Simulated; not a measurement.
# C: the cost of one run

Method: DFT PBE, scalar-relativistic, plane waves, PAW.

### Step 1. The starting structure

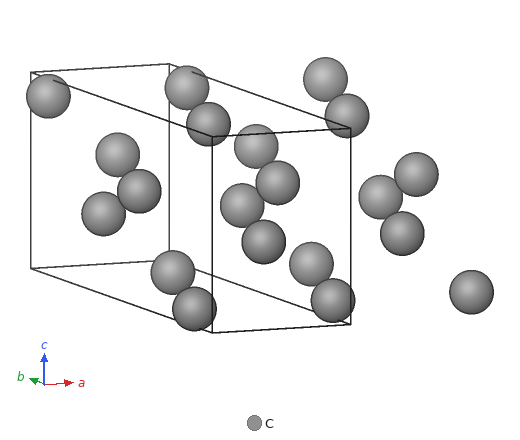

Start, viewed slightly off an axis; carbon grey. 2×1×1 cells are drawn. The cell drawn here is the conventional one.

Structure file:

```cif
data_structure
_symmetry_space_group_name_H-M 'P 1'
_symmetry_Int_Tables_number 1
_cell_length_a 4.6415
_cell_length_b 4.6415
_cell_length_c 3.6932
_cell_angle_alpha 90.000
_cell_angle_beta 90.000
_cell_angle_gamma 145.006
_cell_volume 45.63
loop_
_atom_site_label
_atom_site_type_symbol
_atom_site_fract_x
_atom_site_fract_y
_atom_site_fract_z
_atom_site_occupancy
C1 C 0.09800 0.90200 0.91000 1
C2 C 0.59800 0.40200 0.59000 1
C3 C 0.90200 0.09800 0.09000 1
C4 C 0.40200 0.59800 0.41000 1
```

This is candidate A: black phosphorus type (Cmce, No. 64).

(A quick probe on a coarse mesh, which set the mesh and smearing, is not shown.)

### Step 3. Coarse relaxation (candidate A)

input.yaml

```yaml
crystal:
  lattice:
    - [1.3954940286, -4.4267937464, 0.0]
    - [1.3954940286, 4.4267937464, 0.0]
    - [0.0, 0.0, 3.6932107827]
  atoms:
    - { symbol: C, position: [0.098, 0.902, 0.91] }
    - { symbol: C, position: [0.598, 0.402, 0.59] }
    - { symbol: C, position: [0.902, 0.098, 0.09] }
    - { symbol: C, position: [0.402, 0.598, 0.41] }
basis:
  ecutwfc: 420
kpoints:
  mp_grid: { grid: [6, 6, 6] }
hamiltonian:
  xc: pbe
scf:
  occupations: { method: gaussian, width: 0.1 }
  lower_state_search: "off"
output:
  forces: true
  stress: true
  eigenvalues: true
relax:
  adjacent_minimum: "off"
  f_tol: 0.04
  max_steps: 70
  cell: { stress_tol: 0.4 }
```

What time and memory should one allow on 1 thread of an x86-64 CPU, shared host?

About 18 s, with a peak of 0.44 GiB.
